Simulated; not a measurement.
## Geometry relaxation, with input and output: Sn$_{5}$Se$_{8}$S$_{2}$ (part 1 of 2)

- system: Sn$_{5}$Se$_{8}$S$_{2}$ (15 atoms in the cell)
- method: DFT PBE+D3(BJ), scalar-relativistic, plane waves, PAW, no spin polarisation

The structure was built on a prototype by a generator; it need not be a known phase. Figures and captions count atoms from 1; the log counts them from 0 in places.

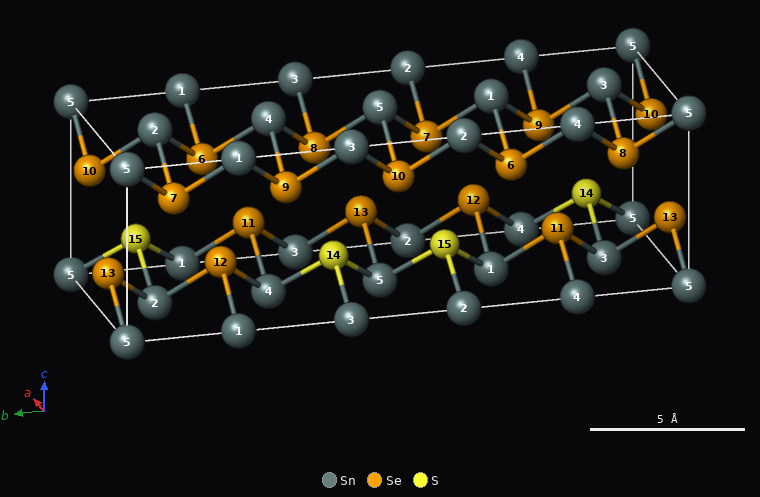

*The structure as given in the input (ball-and-stick view of the cell 2 times as large as that of the calculation, set on its symmetry axes, seen at an oblique angle; atoms are numbered from 1 in the order of the input).*

Near neighbours in the crystal (not all of them lie inside the picture): Sn has 1 S at 2.61 to 2.62 Å and 5 Se at 2.71 to 2.74 Å; Sn has 2 S at 2.61 Å and 4 Se at 2.71 to 2.73 Å; Se has 3 Sn at 2.71 to 2.74 Å; S has 3 Sn at 2.61 to 2.62 Å.

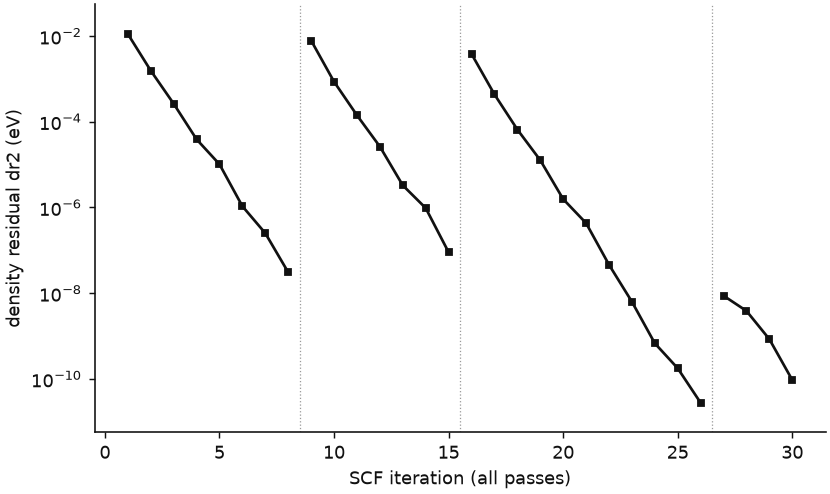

*Convergence of the self-consistent field: density residual dr2 against the SCF iteration. The dotted lines part the SCF passes of the relaxation: geometry steps, rejected trials and re-solves on a re-selected basis.*

The passes take 8, 7, 11 and 4 iterations.

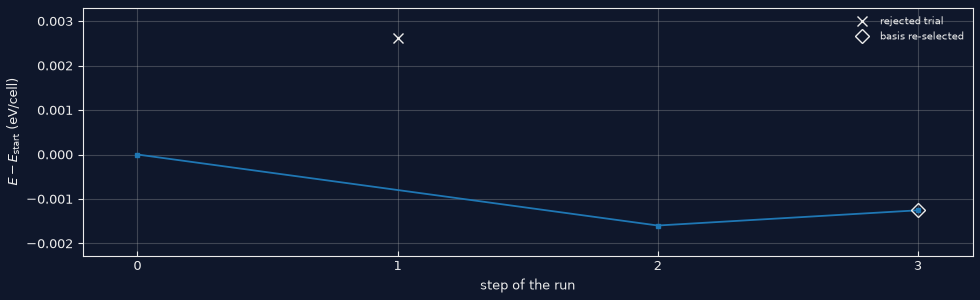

*Progress of the relaxation, step by step (the first geometry is step 0 here and step 1 in the log).*

The largest moves relative to the cell, 0.009 Å, are those of S14 and S15. By element the largest moves are S 0.009 Å, Se 0.007 Å, Sn 0.002 Å. Cell: a 6.592 → 6.588 Å (−0.1 %), b 19.044 → 19.022 Å (−0.1 %), c 6.001 → 5.987 Å (−0.2 %). Volume −0.4 %. The space group stays Cm (No. 8). The energy falls by 1.6 meV per cell of the calculation in 2 geometry steps. The largest force component goes from 0.04 to 0.0049 eV/Å. The pressure goes from −0.12 to 0.00 GPa. The line search rejected the trial step at point 1 (counted from 0) and went back. A last SCF at the same geometry on a re-selected plane-wave basis shifts the energy by +0.3 meV per cell of the calculation. (Atoms are counted from 1 in the order of the input.)

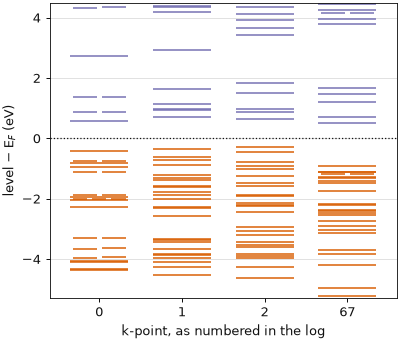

*Kohn–Sham levels near the Fermi level (dotted) at the few k-points that the log prints; levels within 0.02 eV of each other stand side by side.*

Among these points the highest filled and lowest empty levels are 0.78 eV apart; the gap on the full mesh, 0.56 eV, has an edge at a point that isn't printed.

These pictures come from the run below.

Input file:
```yaml
crystal:
  lattice:
    - [0.0, 0.0022417636, -6.0010621147]
    - [0.0, -6.592178059, 0.0024079218]
    - [-9.5221687848, 3.2960890295, -0.0012039609]
  atoms:
    - { symbol: Sn, position: [0.0040469608, 0.7996876974, 0.6033778457] }
    - { symbol: Sn, position: [0.0020506341, 0.4034284763, 0.7998490324] }
    - { symbol: Sn, position: [0.0020506341, 0.6035794439, 0.2001509676] }
    - { symbol: Sn, position: [0.0040469608, 0.1963098517, 0.3966221543] }
    - { symbol: Sn, position: [0.0042975827, -0.0029281591, 0.0] }
    - { symbol: Se, position: [0.7371814338, 0.4659218626, 0.599187867] }
    - { symbol: Se, position: [0.7371650229, 0.0668205025, 0.8005680144] }
    - { symbol: Se, position: [0.7371650229, 0.2662524881, 0.1994319856] }
    - { symbol: Se, position: [0.7371814338, 0.8667339956, 0.400812133] }
    - { symbol: Se, position: [0.734733772, 0.6672148297, 0.0] }
    - { symbol: Se, position: [0.2708698428, 0.5342407672, 0.4005444713] }
    - { symbol: Se, position: [0.2708698428, 0.133696296, 0.5994555287] }
    - { symbol: Se, position: [0.2701007757, 0.333716185, 1.0] }
    - { symbol: S, position: [0.2441200403, 0.9314786507, 0.1976315383] }
    - { symbol: S, position: [0.2441200403, 0.7338471124, 0.8023684617] }
basis:
  ecutwfc: 420
kpoints:
  mp_grid: { grid: [6, 6, 6] }
hamiltonian:
  xc: pbe
  dispersion: d3bj
scf:
  occupations: { method: gaussian, width: 0.02 }
output:
  forces: true
  stress: true
  eigenvalues: true
relax:
  adjacent_minimum: "off"
  f_tol: 0.005
  max_steps: 80
  cell: { stress_tol: 0.05 }
```

Run as:
```bash
dft run input.yaml --threads 4 --pin off --max-ram 10240MiB --backend cpu --events-out ev --progress --plain --runs-dir out
```

Output:
```
Engine: dft, x86_64-unknown-linux-gnu
Pseudopotentials: kind: paw
Pseudopotential: Sn, paw, valence charge 14, recommended cutoff 420 eV (normal), Sn.paw
Pseudopotential: Se, paw, valence charge 16, recommended cutoff 420 eV (normal), Se.paw
Pseudopotential: S, paw, valence charge 6, recommended cutoff 420 eV (normal), S.paw
Functional definition: PBE
  parameter kappa = 0.804
  parameter beta = 0.06672455060314922
  exchange = pbe_x(kappa = kappa, mu = beta*pi^2/3)
  correlation = pbe_c(beta = beta)
Crystal: 15 atoms, lattice volume = 376.698 Å³
Basis set: ecut = 420 eV, 7345 PW (Γ), exchange–correlation on 90×90×144 points (8 copies of the dense FFT grid, shifted against one another)
Bands: 126, of which v1, the nominal top of the filled ones, is band 105 counted from 1 (104 counted from 0)
Symmetry: 2 space group operations
Space group: Cm (ITA 8), of the structure as read, at distance tolerance 7.2e-5 Å
k-points: 68 of 216 (time reversal used)
Non-local potential: Sn, projectors of the file, l = 0: 2, l = 1: 2, l = 2: 2, l = 3: 2
Non-local potential: Se, projectors of the file, l = 0: 2, l = 1: 2, l = 2: 3, l = 3: 1
Non-local potential: S, projectors of the file, l = 0: 2, l = 1: 2, l = 2: 2
PAW form: soft (Blöchl's): semilocal exchange-correlation on the pseudo side does not see the compensation charge
PAW one-centre angular grid: Sn, 590 points (default); XC on 64 Gauss nodes
PAW one-centre angular grid: Se, 590 points (default); XC on 64 Gauss nodes
PAW one-centre angular grid: S, 110 points (default); XC on 64 Gauss nodes
Initial density: superposition of atomic densities (neutral atoms: chi_scale 0, normalization atom), corrected by the library's trained network
Initial wavefunctions: pseudopotential atomic-orbital guess
Functional: x = pbe(κ = 0.804, μ = 0.2195149727645171), c = pbe(β = 0.06672455060314922)
SCF iter   1: F=—  HF=-75688.034620 eV  |F-HF|=—  |Δ(HF+E_count)|=         —  Δρ=1.56e-3  dr2=1.12e-2  ethr=1.77e-3  ⟨swp⟩=6.0  Hψ=31716  notcnv=0  defer=73
preconditioner: auto → Resta (q_TF=auto, 2.475 Å⁻¹)  ε∞=2.9  [insulator: Δε(μ)=0.581 eV  Ē_g=15.702 eV  σ=0.020 eV  W_gap=1.00  n_scr=92 (ndim 8)  ℏωp=21.8 eV  f_vac=0.044  D(μ)=0.00/eV (n_scr^D=0)  ε∞_Penn≈2.9]
SCF iter   2: F=—  HF=-75688.029428 eV  |F-HF|=—  |Δ(HF+E_count)|=   5.19e-3  Δρ=7.36e-4  dr2=1.56e-3  ethr=5.32e-6  ⟨swp⟩=2.0  Hψ=17099  notcnv=0  defer=1082
SCF iter   3: F=—  HF=-75688.029945 eV  |F-HF|=—  |Δ(HF+E_count)|=   5.17e-4  Δρ=3.17e-4  dr2=2.64e-4  ethr=7.42e-7  ⟨swp⟩=2.0  Hψ=13606  notcnv=0  defer=1082
SCF iter   4: F=—  HF=-75688.030061 eV  |F-HF|=—  |Δ(HF+E_count)|=   1.15e-4  Δρ=1.13e-4  dr2=3.90e-5  ethr=1.26e-7  ⟨swp⟩=2.0  Hψ=13606  notcnv=0  defer=1082
SCF iter   5: F=—  HF=-75688.030239 eV  |F-HF|=—  |Δ(HF+E_count)|=   1.78e-4  Δρ=3.57e-5  dr2=1.02e-5  ethr=1.86e-8  ⟨swp⟩=2.9  Hψ=14143  notcnv=0  defer=1082
SCF iter   6: F=—  HF=-75688.030240 eV  |F-HF|=—  |Δ(HF+E_count)|=   9.34e-7  Δρ=1.36e-5  dr2=1.07e-6  ethr=4.85e-9  ⟨swp⟩=2.0  Hψ=9577  notcnv=0  defer=1082
SCF iter   7: F=—  HF=-75688.030241 eV  |F-HF|=—  |Δ(HF+E_count)|=   9.15e-7  Δρ=5.49e-6  dr2=2.51e-7  ethr=5.09e-10  ⟨swp⟩=2.0  Hψ=12878  notcnv=0  defer=1082
SCF iter   8: F=-75688.030241 eV  HF=-75688.030241 eV  |F-HF|=1.10e-8  |Δ(HF+E_count)|=   1.54e-7  Δρ=2.10e-6  dr2=3.07e-8  ethr=4.76e-11  ⟨swp⟩=10.0  Hψ=43912  notcnv=0
SCF 1 converged in 8 iterations: F = -75688.030241 eV  dr2 = 3.07e-8
  greatest PAW one-centre occupation: 1.000 electrons in one spin orbital (limit 2), on the Se atom at site 8 (counted from 0), in its partial waves of l = 2
relax step   1: F+E_penalty+E_count = -75688.03024073 eV  Δ(F+E_penalty+E_count) = +0.000e0 eV  max|allowed force component| = 4.008e-2 eV/Å  Δτ_max = 0.0000 Å  P = -0.115 GPa  Ω = 376.698 Å³  (8 SCF iters, dr2 threshold 1.00e-7 eV, accepted)
Crystal: 15 atoms, lattice volume = 372.312 Å³
Basis set: ecut = 420 eV, 7219 PW (Γ), exchange–correlation on 90×90×144 points (8 copies of the dense FFT grid, shifted against one another)
Initial density: handed on by an earlier stage of this run
Initial wavefunctions: those handed on with the density
iter 1 solved again at ethr=4.22e-6 eV; its pass at ethr=3.10e-3 eV (dr2=8.86e-3 eV) is discarded
SCF iter   1: F=—  HF=-75688.029689 eV  |F-HF|=—  |Δ(HF+E_count)|=         —  Δρ=1.20e-3  dr2=7.87e-3  ethr=4.22e-6  ⟨swp⟩=3.9  Hψ=35818  notcnv=0  defer=4
preconditioner: auto → Resta (q_TF=auto, 2.480 Å⁻¹)  ε∞=2.9  [insulator: Δε(μ)=0.524 eV  Ē_g=15.738 eV  σ=0.020 eV  W_gap=1.00  n_scr=92 (ndim 8)  ℏωp=21.9 eV  f_vac=0.038  D(μ)=0.00/eV (n_scr^D=0)  ε∞_Penn≈2.9]
SCF iter   2: F=—  HF=-75688.027644 eV  |F-HF|=—  |Δ(HF+E_count)|=   2.04e-3  Δρ=5.29e-4  dr2=8.61e-4  ethr=3.75e-6  ⟨swp⟩=2.1  Hψ=11786  notcnv=0  defer=32
SCF iter   3: F=—  HF=-75688.027471 eV  |F-HF|=—  |Δ(HF+E_count)|=   1.72e-4  Δρ=1.84e-4  dr2=1.42e-4  ethr=4.10e-7  ⟨swp⟩=2.8  Hψ=15449  notcnv=0  defer=32
SCF iter   4: F=—  HF=-75688.027476 eV  |F-HF|=—  |Δ(HF+E_count)|=   4.72e-6  Δρ=6.38e-5  dr2=2.64e-5  ethr=6.76e-8  ⟨swp⟩=2.0  Hψ=15563  notcnv=0  defer=32
SCF iter   5: F=—  HF=-75688.027609 eV  |F-HF|=—  |Δ(HF+E_count)|=   1.34e-4  Δρ=2.41e-5  dr2=3.29e-6  ethr=1.25e-8  ⟨swp⟩=2.0  Hψ=10233  notcnv=0  defer=32
SCF iter   6: F=—  HF=-75688.027611 eV  |F-HF|=—  |Δ(HF+E_count)|=   1.51e-6  Δρ=9.42e-6  dr2=9.70e-7  ethr=1.57e-9  ⟨swp⟩=2.0  Hψ=14384  notcnv=0  defer=32
SCF iter   7: F=-75688.027611 eV  HF=-75688.027611 eV  |F-HF|=7.92e-8  |Δ(HF+E_count)|=   1.73e-7  Δρ=3.68e-6  dr2=9.04e-8  ethr=4.78e-11  ⟨swp⟩=4.8  Hψ=35836  notcnv=0
SCF 2 converged in 7 iterations: F = -75688.027611 eV  dr2 = 9.04e-8
  greatest PAW one-centre occupation: 1.000 electrons in one spin orbital (limit 2), on the Se atom at site 5 (counted from 0), in its partial waves of l = 2
relax step   2: F+E_penalty+E_count = -75688.02761112 eV  Δ(F+E_penalty+E_count) = +2.630e-3 eV  max|allowed force component| = 6.637e-2 eV/Å  Δτ_max = 0.0229 Å  P = +0.142 GPa  Ω = 372.312 Å³  energy of the carried Pulay correction = +9.837e-4 eV  (7 SCF iters, dr2 threshold 1.00e-7 eV, rejected (line search))
Crystal: 15 atoms, lattice volume = 375.150 Å³
Basis set: ecut = 420 eV, 7281 PW (Γ), exchange–correlation on 90×90×144 points (8 copies of the dense FFT grid, shifted against one another)
iter 1 solved again at ethr=2.04e-6 eV; its pass at ethr=3.10e-3 eV (dr2=4.29e-3 eV) is discarded
SCF iter   1: F=—  HF=-75688.032799 eV  |F-HF|=—  |Δ(HF+E_count)|=         —  Δρ=8.27e-4  dr2=3.83e-3  ethr=2.04e-6  ⟨swp⟩=3.8  Hψ=35862  notcnv=0  defer=8
preconditioner: auto → Resta (q_TF=auto, 2.477 Å⁻¹)  ε∞=2.9  [insulator: Δε(μ)=0.563 eV  Ē_g=15.720 eV  σ=0.020 eV  W_gap=1.00  n_scr=92 (ndim 8)  ℏωp=21.9 eV  f_vac=0.044  D(μ)=0.00/eV (n_scr^D=0)  ε∞_Penn≈2.9]
SCF iter   2: F=—  HF=-75688.031784 eV  |F-HF|=—  |Δ(HF+E_count)|=   1.01e-3  Δρ=3.64e-4  dr2=4.36e-4  ethr=1.82e-6  ⟨swp⟩=2.0  Hψ=11771  notcnv=0  defer=8
SCF iter   3: F=—  HF=-75688.031692 eV  |F-HF|=—  |Δ(HF+E_count)|=   9.19e-5  Δρ=1.21e-4  dr2=6.60e-5  ethr=2.08e-7  ⟨swp⟩=2.2  Hψ=15292  notcnv=0  defer=9
SCF iter   4: F=—  HF=-75688.031816 eV  |F-HF|=—  |Δ(HF+E_count)|=   1.24e-4  Δρ=4.38e-5  dr2=1.27e-5  ethr=3.14e-8  ⟨swp⟩=2.0  Hψ=15676  notcnv=0  defer=9
SCF iter   5: F=—  HF=-75688.031837 eV  |F-HF|=—  |Δ(HF+E_count)|=   2.02e-5  Δρ=1.67e-5  dr2=1.57e-6  ethr=6.07e-9  ⟨swp⟩=2.0  Hψ=13219  notcnv=0  defer=9
SCF iter   6: F=—  HF=-75688.031837 eV  |F-HF|=—  |Δ(HF+E_count)|=   6.50e-7  Δρ=6.28e-6  dr2=4.32e-7  ethr=7.47e-10  ⟨swp⟩=2.0  Hψ=14248  notcnv=0  defer=9
SCF iter   7: F=—  HF=-75688.031837 eV  |F-HF|=—  |Δ(HF+E_count)|=   7.36e-8  Δρ=2.55e-6  dr2=4.62e-8  ethr=2.06e-10  ⟨swp⟩=2.0  Hψ=15676  notcnv=0  defer=9
SCF iter   8: F=—  HF=-75688.031837 eV  |F-HF|=—  |Δ(HF+E_count)|=   4.97e-8  Δρ=1.02e-6  dr2=6.33e-9  ethr=2.20e-11  ⟨swp⟩=2.0  Hψ=13976  notcnv=0  defer=9
SCF iter   9: F=—  HF=-75688.031838 eV  |F-HF|=—  |Δ(HF+E_count)|=   6.39e-9  Δρ=3.57e-7  dr2=6.78e-10  ethr=3.01e-12  ⟨swp⟩=2.0  Hψ=14656  notcnv=0  defer=9
SCF iter  10: F=—  HF=-75688.031838 eV  |F-HF|=—  |Δ(HF+E_count)|=   1.21e-9  Δρ=1.52e-7  dr2=1.77e-10  ethr=1.00e-12  ⟨swp⟩=5.9  Hψ=33001  notcnv=0
SCF iter  11: F=-75688.031838 eV  HF=-75688.031838 eV  |F-HF|=0.00e0  |Δ(HF+E_count)|=  1.16e-10  Δρ=6.90e-8  dr2=2.77e-11  ethr=1.00e-12  ⟨swp⟩=4.0  Hψ=30195  notcnv=0
SCF 3 converged in 11 iterations: F = -75688.031838 eV  dr2 = 2.77e-11
relax step   3: F+E_penalty+E_count = -75688.03183750 eV  Δ(F+E_penalty+E_count) = -1.597e-3 eV  max|allowed force component| = 4.946e-3 eV/Å  Δτ_max = 0.0088 Å  P = -0.001 GPa  Ω = 375.150 Å³  energy of the carried Pulay correction = +3.458e-4 eV  (11 SCF iters, accepted)
Initial wavefunctions: pseudopotential atomic-orbital guess (no wavefunctions were taken with the density)
iter 1 solved again at ethr=1.27e-7 eV; its pass at ethr=3.10e-3 eV (dr2=2.67e-4 eV) is discarded
SCF iter   1: F=—  HF=-75688.031347 eV  |F-HF|=—  |Δ(HF+E_count)|=         —  Δρ=3.74e-6  dr2=8.74e-9  ethr=1.27e-7  ⟨swp⟩=3.3  Hψ=53440  notcnv=0
eigensolver tolerance schedule: the retry pair's looser diagonalisation over-reported the residual by 30581.06 of it (diagonalisation noise at an unbounded share of the residual, at the tolerance the schedule requests for it); recorded, not acted on — ethr = c·dr2/N_el stays at c = 1.0e-1
preconditioner: auto → Resta (q_TF=auto, 2.477 Å⁻¹)  ε∞=2.9  [insulator: Δε(μ)=0.556 eV  Ē_g=15.725 eV  σ=0.020 eV  W_gap=1.00  n_scr=92 (ndim 8)  ℏωp=21.9 eV  f_vac=0.043  D(μ)=0.00/eV (n_scr^D=0)  ε∞_Penn≈2.9]
SCF iter   2: F=—  HF=-75688.031496 eV  |F-HF|=—  |Δ(HF+E_count)|=   1.49e-4  Δρ=2.22e-6  dr2=3.86e-9  ethr=4.16e-12  ⟨swp⟩=3.9  Hψ=23372  notcnv=0
SCF iter   3: F=—  HF=-75688.031496 eV  |F-HF|=—  |Δ(HF+E_count)|=   5.47e-9  Δρ=7.99e-7  dr2=8.45e-10  ethr=1.84e-12  ⟨swp⟩=2.0  Hψ=12988  notcnv=0
SCF iter   4: F=-75688.031496 eV  HF=-75688.031496 eV  |F-HF|=1.46e-11  |Δ(HF+E_count)|=   1.03e-9  Δρ=1.94e-7  dr2=9.42e-11  ethr=1.00e-12  ⟨swp⟩=4.1  Hψ=29483  notcnv=0
SCF 4 converged in 4 iterations: F = -75688.031496 eV  dr2 = 9.42e-11
relax step   4: F+E_penalty+E_count = -75688.03149565 eV  Δ(F+E_penalty+E_count) = +3.419e-4 eV  max|allowed force component| = 4.907e-3 eV/Å  Δτ_max = 0.0000 Å  P = -0.001 GPa  Ω = 375.150 Å³  stress off target by 3.63e-2 GPa  SCF on the basis re-selected at this cell (its energy is not comparable with the rows above)  (4 SCF iters)
basis re-selected at this cell: Δ(F+E_penalty+E_count) = +3.419e-4 eV, ΔP = -0.000 GPa vs the last step (what re-selecting the basis moved, of the pressure what is left beyond the Pulay correction that the steps carried, after the strain that the cell walked since its last selection, with what the two solves' SCF thresholds leave and, on support functions, any second-order correction that the steps lacked; it is no measure of the basis error at this ecutwfc). This SCF's stress stands 3.63e-2 GPa from its target on what of the cell is left free (relax.cell.stress_tol is 5.00e-2 GPa) and its largest allowed force component is 4.91e-3 eV/Å (relax.f_tol is 5.00e-3 eV/Å): within both
SCF converged after 4 iterations
Free energy (F): -75688.031496 eV
Harris-Foulkes:  -75688.031496 eV  (|F-HF|=1.46e-11)
Internal energy: -75688.031496 eV  (E = F + TS)
E sigma→0 (E₀):  -75688.031496 eV
Fermi energy:    8.361778 eV
--- Per-component energies (eV) ---
  E_band       = -3543.829397
  E_kinetic    = 2098.115955
  E_local      = -25837.921523  (includes V_loc(G=0)·N_el)
  E_nonlocal   = -4862.592367
  E_hartree    = 13282.679995
  E_xc         = -2933.688842
  E_vxc        = -1433.538788  (∫ρ·V_xc dr)
  E_paw        = -37197.293677  (= ΣΔE_a)
  E_vpaw       = -73.248432  (= ΣTr[D̂ρ^β])
  E_aug_tail   = -0.004840  (compensation charges beyond the density's cutoff)
  E_ewald      = -20231.980957
  E_disp       = -5.345239  (pairwise vdW)
  E_smearing   = -0.000000  (= −TS)
  E_closure    = 0.000000  (closes the sum)
  Σ components = -75688.031496   (vs F -75688.031496, Δ=0.00e0)
```

Time and hardware: the PBE+D3(BJ) cell relaxation behind this (15 atoms in its input) took 9 min of wall time on 4 threads of Intel Xeon at 2.7 GHz, with a peak memory of 2.7 GiB. The host was shared, so the time is rough. The program was a development build.
